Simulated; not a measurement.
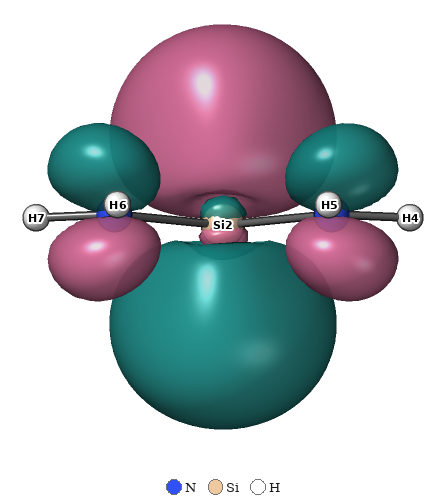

Figure 1: H4N2Si (SMILES N[Si]N). The LUMO at ±0.1 Å⁻³ᐟ² (teal and pink are the two phases), seen from one side.

Geometry: PBE0-D4/def2-TZVP.

Level of theory: RKS PBE0-D4/def2-TZVPP.

Input file:

```
crystal:
  periodic: [false, false, false]
  atoms:
    - {symbol: N, position_ang: [-1.218366, 0.317985, -0.353355]}
    - {symbol: Si, position_ang: [-0.179970, -1.046295, -0.427165]}
    - {symbol: N, position_ang: [1.224757, -0.398304, 0.315683]}
    - {symbol: H, position_ang: [-2.153868, 0.263686, -0.720632]}
    - {symbol: H, position_ang: [-1.015868, 1.229536, 0.029693]}
    - {symbol: H, position_ang: [1.357754, 0.533141, 0.680891]}
    - {symbol: H, position_ang: [2.046861, -0.967749, 0.429186]}
basis:
  gaussian: {orbitals: def2-TZVPP}
hamiltonian: {xc: pbe0, dispersion: d4}
output: {orbitals: {seedname: orbitals}}
```

Run with:

```sh
dft run in.yaml --threads 4 --pin off --events-out ev --progress --plain --max-ram 10444MiB
```

What is the character of this orbital?

Answer. Its weight (Hirshfeld) is mainly on Si2 (about 75 %), N1 (about 10 %) and N3 (about 10 %); it changes sign across the molecular plane (π type). Its energy is −0.26 eV.

Run time: a run of the PBE0-D4/def2-TZVPP single point behind this (7 atoms in its input) took 0.95 s on 4 threads of Arm Neoverse V1. The host was shared, and the program was a development build.
